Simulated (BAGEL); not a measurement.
# CaCl (calcium monochloride) at ROHF/6-31G(d) (density fitting with qzvpp-jkfit, spherical functions)

What is the vertical doublet–quartet gap of CaCl (calcium monochloride) at ROHF/6-31G* (density fitting with qzvpp-jkfit, spherical functions)? 

The calculation is run with BAGEL 1.2.2.

10 further runs of the same task are left out: 2 that didn't finish, 8 set aside as unsound or not needed. Runs told in other sessions of the task aren't counted.

### Step 1. The system as given

The species is CaCl (2 atoms), meant as a doublet with charge 0. As SMILES, `[Cl][Ca]`. The coordinates come from a PBE0-D4/def2-TZVP relaxation.

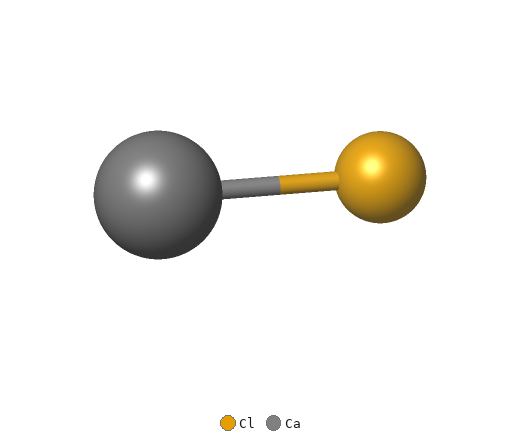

The structure, seen from a chosen angle (chlorine amber, calcium grey).

### Step 2. A single-point energy at ROHF/6-31G(d) (density fitting with qzvpp-jkfit, spherical functions)

Contents of input.json:

```json
{ "bagel" : [

{
  "title" : "molecule",
  "basis" : "6-31gs.json",
  "df_basis" : "qzvpp-jkfit",
  "angstrom" : true,
  "geometry" : [
    { "atom" : "Cl", "xyz" : [       0.000000,       0.000000,      -0.032760 ] },
    { "atom" : "Ca", "xyz" : [       0.000000,       0.000000,       2.397140 ] }
  ]
},

{
  "title" : "rohf",
  "nopen" : 1
},

{
  "title" : "print",
  "file" : "orbitals.molden",
  "orbitals" : true
}

]}
```

The basis set 6-31G* is read from a file made from the Basis Set Exchange's data (not shown).

Started as:

```bash
$ BAGEL_NUM_THREADS=1 BAGEL input.json > input.out
```

What it wrote:

```text
* using 1 threads per process

  ===============================================================
  ===============================================================

  *** Geometry ***

  { "atom" : "Cl", "xyz" : [      0.000000,      0.000000,     -0.061907 ] },
  { "atom" : "Ca", "xyz" : [      0.000000,      0.000000,      4.529938 ] },

  Number of auxiliary basis functions:      288

  Since a DF basis is specified, we compute 2- and 3-index integrals:
    o Being stored without compression. Storage requirement is 0.006 GB

  Number of basis functions:       50
  Number of electrons      :       37

    * METHOD: MOLECULE                             0.08

  *** Open-shell HF ***

  === Nuclear Repulsion ===
    74.0443029046

      * DIIS with orbital gradients will be used.

  === ROHF iteration (6-31gs.json) ===
      0      -1136.22355563          0.01955192           0.03
      1      -1136.27427202          0.00729910           0.03
      2      -1136.28163372          0.00276935           0.03
      3      -1136.28295350          0.00072134           0.03
      4      -1136.28335260          0.00026113           0.03
      5      -1136.28342491          0.00013989           0.03
      6      -1136.28344892          0.00003281           0.03
      7      -1136.28345023          0.00001062           0.03
      8      -1136.28345032          0.00000199           0.03
      9      -1136.28345036          0.00000069           0.03
     10      -1136.28345036          0.00000022           0.03
     11      -1136.28345036          0.00000007           0.03
     12      -1136.28345036          0.00000003           0.03
     13      -1136.28345036          0.00000002           0.03
     14      -1136.28345036          0.00000001           0.03
    * SCF iteration converged.

    * S^2 (ROHF) is 0.7500

    * Permanent dipole moment:
           (    0.000000,    -0.000000,    -1.662948) a.u.

    * METHOD: ROHF                                 0.52

    * METHOD: PRINT                                0.01

  ===============================================================
```

Wall time 0.73 s (1 thread of Arm Neoverse V1, shared host).

### Step 3. The quartet at the same level

Contents of calc.json:

```json
{ "bagel" : [

{
  "title" : "molecule",
  "basis" : "6-31gs.json",
  "df_basis" : "qzvpp-jkfit",
  "angstrom" : true,
  "geometry" : [
    { "atom" : "Cl", "xyz" : [    0.000000,    0.000000,   -0.032760 ] },
    { "atom" : "Ca", "xyz" : [    0.000000,    0.000000,    2.397140 ] }
  ]
},
{ "title" : "rohf", "nopen" : 3 },
{ "title" : "print", "file" : "orbitals.molden", "orbitals" : true }

]}
```

The basis set 6-31G* is read from a file made from the Basis Set Exchange's data (not shown).

Started as:

```bash
$ BAGEL_NUM_THREADS=1 BAGEL calc.json > calc.out
```

What it wrote:

```text
* using 1 threads per process

  ===============================================================
  ===============================================================

  *** Geometry ***

  { "atom" : "Cl", "xyz" : [      0.000000,      0.000000,     -0.061907 ] },
  { "atom" : "Ca", "xyz" : [      0.000000,      0.000000,      4.529938 ] },

  Number of auxiliary basis functions:      288

  Since a DF basis is specified, we compute 2- and 3-index integrals:
    o Being stored without compression. Storage requirement is 0.006 GB

  Number of basis functions:       50
  Number of electrons      :       37

    * METHOD: MOLECULE                             0.08

  *** Open-shell HF ***

  === Nuclear Repulsion ===
    74.0443029046

      * DIIS with orbital gradients will be used.

  === ROHF iteration (6-31gs.json) ===
      0      -1136.04090648          0.00949125           0.03
      1      -1136.06769761          0.00275789           0.03
      2      -1136.07213592          0.00111130           0.03
      3      -1136.07330316          0.00063202           0.03
      4      -1136.07372701          0.00030185           0.03
      5      -1136.07382477          0.00010655           0.03
      6      -1136.07383678          0.00005206           0.03
      7      -1136.07384033          0.00004235           0.03
      8      -1136.07384270          0.00003994           0.03
      9      -1136.07385072          0.00003234           0.03
     10      -1136.07386074          0.00002076           0.03
     11      -1136.07386335          0.00001360           0.03
     12      -1136.07386465          0.00000667           0.03
     13      -1136.07386490          0.00000247           0.03
     14      -1136.07386492          0.00000091           0.03
     15      -1136.07386492          0.00000040           0.03
     16      -1136.07386492          0.00000017           0.03
     17      -1136.07386492          0.00000006           0.03
     18      -1136.07386492          0.00000002           0.03
     19      -1136.07386492          0.00000001           0.03
     20      -1136.07386492          0.00000001           0.03
    * SCF iteration converged.

    * S^2 (ROHF) is 3.7500

    * Permanent dipole moment:
           (   -0.000000,    -0.000000,     1.273242) a.u.

    * METHOD: ROHF                                 0.70

    * METHOD: PRINT                                0.01

  ===============================================================
```

It took 0.91 s on 1 thread of Arm Neoverse V1, shared host.

### Step 4. Summary of results

At ROHF/6-31G* (density fitting with qzvpp-jkfit, spherical functions):

| quantity | value |
| --- | --- |
| doublet: total energy | -1136.28345 Eh |
| doublet: dipole moment | 4.23 D |
| doublet: ⟨S²⟩ | 0.750 |
| quartet: total energy | -1136.07386 Eh |
| quartet: dipole moment | 3.24 D |
| quartet: ⟨S²⟩ | 3.750 |
| vertical energy of the quartet above the doublet | 5.703 eV |

In words: At this shape the quartet lies 5.70 eV (132 kcal/mol) above the doublet.
